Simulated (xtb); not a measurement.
**BNH2BrCl (SMILES NB(Cl)Br): GFN2-xTB**

We compute an optimisation with harmonic vibrations of BNH2BrCl. 

The calculation is run with xtb 6.7.1.

16 further runs of the same task are left out: 16 set aside as unsound or not needed.

### Step 1. Starting point

BNH2BrCl: 6 atoms, total charge 0, spin state singlet. SMILES: `NB(Cl)Br`. The shape is that of a PBE0-D4/def2-TZVP optimisation. The run starts from this shape.

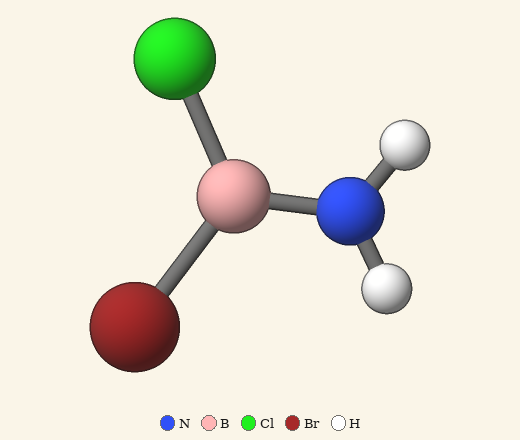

The structure, seen from a chosen angle (nitrogen blue, boron pink, chlorine green, bromine red, hydrogen white).

### Step 2. An optimisation with harmonic vibrations at GFN2-xTB

xcontrol reads:

```
$chrg 0
$spin 0
$end
```

input.xyz reads:

```xyz
6

N      0.55940000     0.47620000     0.35520000
B     -0.40190000    -0.31530000    -0.24460000
Cl    -2.09160000     0.16740000    -0.23410000
Br     0.11160000    -1.96280000    -1.10070000
H      1.53330000     0.22770000     0.36600000
H      0.33130000     1.34270000     0.81200000
```

Command:

```sh
$ xtb input.xyz --ohess vtight -I xcontrol | tee out.txt
```

What it wrote:

```text
* xtb version 6.7.1
[...]
          :  # basis functions                  30          :
[...]
          :  # electrons                        24          :
[...]
          :  Hamiltonian                  GFN2-xTB          :
[...]
          :  net charge                          0          :
          :  unpaired electrons                  0          :
[...]
   *** convergence criteria satisfied after 16 iterations ***
[...]
   *** GEOMETRY OPTIMIZATION CONVERGED AFTER 9 ITERATIONS ***
[...]
   *** convergence criteria satisfied after 3 iterations ***
[...]
         ::                     SUMMARY                     ::
         :::::::::::::::::::::::::::::::::::::::::::::::::::::
         :: total energy             -13.906836999037 Eh    ::
         :: gradient norm              0.000028876168 Eh/a0 ::
         :: HOMO-LUMO gap              5.269498176730 eV    ::
         ::.................................................::
         :: SCC energy               -13.982929815129 Eh    ::
         :: -> isotropic ES            0.051625791997 Eh    ::
         :: -> anisotropic ES         -0.002958646927 Eh    ::
         :: -> anisotropic XC         -0.014564572767 Eh    ::
         :: -> dispersion             -0.003609442908 Eh    ::
         :: repulsion energy           0.076092816092 Eh    ::
         :: add. restraining           0.000000000000 Eh    ::
         :: total charge               0.000000000000 e     ::
         :::::::::::::::::::::::::::::::::::::::::::::::::::::
[...]
        12        2.0000           -0.4237082             -11.5297 (HOMO)
        13                         -0.2300580              -6.2602 (LUMO)
[...]
     #   Z          covCN         q      C6AA      α(0)
     1   7 N        2.636    -0.335    28.630     7.947
     2   5 B        2.512     0.428    16.813     7.131
     3  17 Cl       0.952    -0.276   107.943    15.895
     4  35 Br       1.017    -0.202   190.634    22.262
     5   1 H        0.860     0.197     1.122     1.659
     6   1 H        0.860     0.187     1.173     1.697
[...]
     #   Z sym  total        # sym  WBO       # sym  WBO       # sym  WBO
 ---------------------------------------------------------------------------
     1   7 N    3.378 --     2 B    1.390     6 H    0.949     5 H    0.946
     2   5 B    3.440 --     1 N    1.390     3 Cl   1.025     4 Br   1.018
     3  17 Cl   1.126 --     2 B    1.025
     4  35 Br   1.097 --     2 B    1.018
     5   1 H    0.961 --     1 N    0.946
     6   1 H    0.965 --     1 N    0.949
 ---------------------------------------------------------------------------
[...]
molecular dipole:
                 x           y           z       tot (Debye)
 q only:        1.047       0.651       0.533
   full:        0.457       1.755       1.069       5.351
molecular quadrupole (traceless):
[...]
 projected vibrational frequencies (cm⁻¹)
eigval :       -0.00    -0.00     0.00     0.00     0.00     0.00
eigval :      200.61   273.45   392.38   458.76   519.16   620.51
Molecule has the following symmetry elements: (sigma)
It seems to be the Cs point group
eigval :      661.12   953.50  1320.35  1508.27  3482.62  3521.16
 reduced masses (amu)
   1: 48.94   2: 71.93   3: 44.31   4: 49.61   5: 51.96   6: 14.08   7: 42.39   8: 22.44
   9: 11.77  10: 27.12  11:  1.32  12:  3.92  13: 12.58  14:  6.98  15:  9.62  16:  3.94
[...]
         ::                  THERMODYNAMIC                  ::
         :::::::::::::::::::::::::::::::::::::::::::::::::::::
         :: total free energy         -13.904858067059 Eh   ::
         ::.................................................::
         :: total energy              -13.906836999040 Eh   ::
         :: zero point energy           0.031693606286 Eh   ::
         :: G(RRHO) w/o ZPVE           -0.029714674305 Eh   ::
         :: G(RRHO) contrib.            0.001978931981 Eh   ::
         :::::::::::::::::::::::::::::::::::::::::::::::::::::
[...]
          | TOTAL ENERGY              -13.906836999040 Eh   |
          | TOTAL ENTHALPY            -13.869231268764 Eh   |
          | TOTAL FREE ENERGY         -13.904858067059 Eh   |
          | GRADIENT NORM               0.000028628319 Eh/α |
[...]
```

Standard error:

```text
normal termination of xtb
```

It also wrote vibspectrum:

```text
$vibrational spectrum
#  mode     symmetry     wave number   IR intensity    selection rules
#                         cm**(-1)      (km*mol⁻¹)        IR
     1                      -0.00         0.00000          -
     2                      -0.00         0.00000          -
     3                       0.00         0.00000          -
     4                       0.00         0.00000          -
     5                       0.00         0.00000          -
     6                       0.00         0.00000          -
     7        a            200.61         7.34184         YES
     8        a            273.45         3.76279         YES
     9        a            392.38        32.29729         YES
    10        a            458.76         7.42205         YES
    11        a            519.16         1.78672         YES
    12        a            620.51       171.59934         YES
    13        a            661.12         8.81218         YES
    14        a            953.50       176.68907         YES
    15        a           1320.35       141.73455         YES
    16        a           1508.27       233.92841         YES
    17        a           3482.62        36.49221         YES
    18        a           3521.16         2.16518         YES
$end
```

It also wrote xtbopt.xyz:

```text
6
 energy: -13.906836999037 gnorm: 0.000028876168 xtb: 6.7.1
N            0.54873512835558        0.46651064476357        0.34802800003952
B           -0.41443684184977       -0.32505744341122       -0.25214498906344
Cl          -2.08094439636116        0.16584637742977       -0.23330175508604
Br           0.11723153147734       -1.93679931563952       -1.08502682352801
H            1.52780290950280        0.22892722315950        0.36584710560686
H            0.34371117197910        1.33647221263041        0.81039842695035
```

Wall time 0.2 s (1 thread of Intel Xeon Platinum 8488C (Sapphire Rapids), shared host).

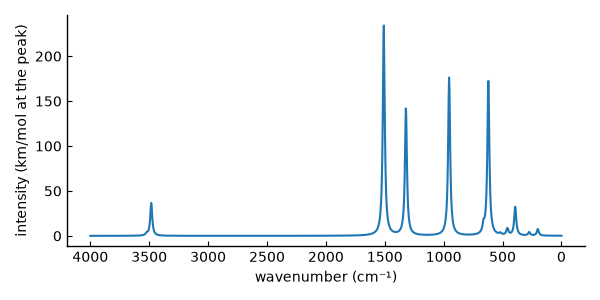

Harmonic infrared spectrum, unscaled, lines broadened by 10 cm⁻¹.

### Step 3. Outcome

At GFN2-xTB:

| quantity | value |
| --- | --- |
| total energy at the end | -13.90684 Eh |
| dipole moment | 5.35 D |
| HOMO energy | -11.53 eV |
| LUMO energy | -6.26 eV |
| HOMO–LUMO gap | 5.27 eV |
| dispersion energy | -9.48 kJ/mol |
| mean polarisability (D4 model) | 56.6 bohr³ |
| lowest harmonic wavenumber | 201 cm⁻¹ |
| highest harmonic wavenumber | 3521 cm⁻¹ |
| zero-point energy | 83.2 kJ/mol |

In words: At the final geometry: Bond lengths: N1–B2 1.384 Å, B2–Cl3 1.737 Å, B2–Br4 1.891 Å, N1–H5 1.008 Å, N1–H6 1.006 Å. Angles: N1–B2–Cl3 120.1°, N1–B2–Br4 118.9°, Cl3–B2–Br4 121.0°, B2–N1–H5 123.3°, B2–N1–H6 123.5°, H5–N1–H6 113.2°. All 12 modes are real, so the shape is a minimum at this level. Mulliken charges run from -0.34 on N1 to +0.43 on B2.
